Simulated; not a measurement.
Geometry relaxation of AlAsH

The run: geometry relaxation of AlAsH (slab, 3 atoms in the cell). Method and program: DFT PBE+D3(BJ), scalar-relativistic, plane waves, PAW, PAW set soft_1.

The input holds or restrains some coordinates. Forces given for the steps count only the free coordinates.

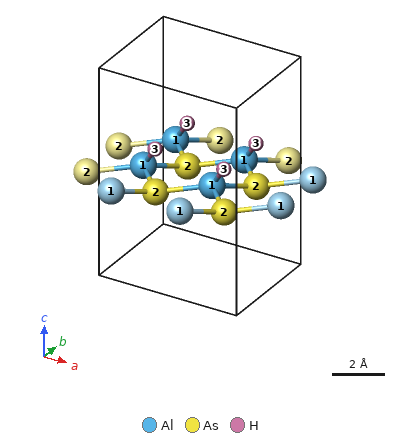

**Figure 1.** The structure as given in the input (ball-and-stick view of the 2 × 2 repeat of the cell, with the vacuum cut short, seen slightly off an axis; neighbours outside the cell are drawn fainter; atoms are numbered from 1 in the order of the input). An atom can appear more than once, as a periodic image.

Input file
```yaml
crystal:
  lattice:
    - [4.0381638224, 0.0, 0.0]
    - [-2.0190819112, 3.4971524548, 0.0]
    - [0.0, 0.0, 15.9586387598]
  atoms:
    - { symbol: Al, position: [0.3333333333, 0.6666666667, 0.27938716] }
    - { symbol: As, position: [0.6666666667, 0.3333333333, 0.2506479444] }
    - { symbol: H, position: [0.5555555556, 1.5555555556, 0.3395426666], spin: 1.0 }
basis:
  ecutwfc: 420
kpoints:
  mp_grid: { grid: [9, 9, 1] }
hamiltonian:
  xc: pbe
  pseudopotentials: { kind: paw, paw: { folder: soft_1 } }
  dispersion: d3bj
scf:
  occupations: { method: gaussian, width: 0.05 }
output:
  forces: true
  eigenvalues: true
  populations: true
magnetization:
  spin_polarized: true
relax:
  adjacent_minimum: "off"
  f_tol: 0.025
  max_steps: 30
  constraints: [{ sites: [] }, { sites: [2], fix: xy }]
efield:
  axis: 3
  dipole_correction: true
  ramp_width: 0.04
```

Launch command:
```bash
dft run input.yaml --threads 1 --pin off --max-ram 3072MiB --backend cpu --events-out ev --progress --plain --runs-dir out
```

The program's output
```
Error: invalid value for `relax.constraints`: `sites: []` names no atom of the resolved cell
```

What the run reported

```csv
quantity,value
outcome,refused by the program
hardware,"1 thread of Arm Neoverse N1, 98 GiB of memory available, shared host"
```

What went wrong

The program refused the input: “invalid value for `relax.constraints`: `sites: []` names no atom of the resolved cell”

Timing: the PBE+D3(BJ) relaxation behind this (3 atoms in its input) lasted 0.08 s of wall time on one thread of Arm Neoverse N1. The machine was shared with other jobs. The program was a development build.
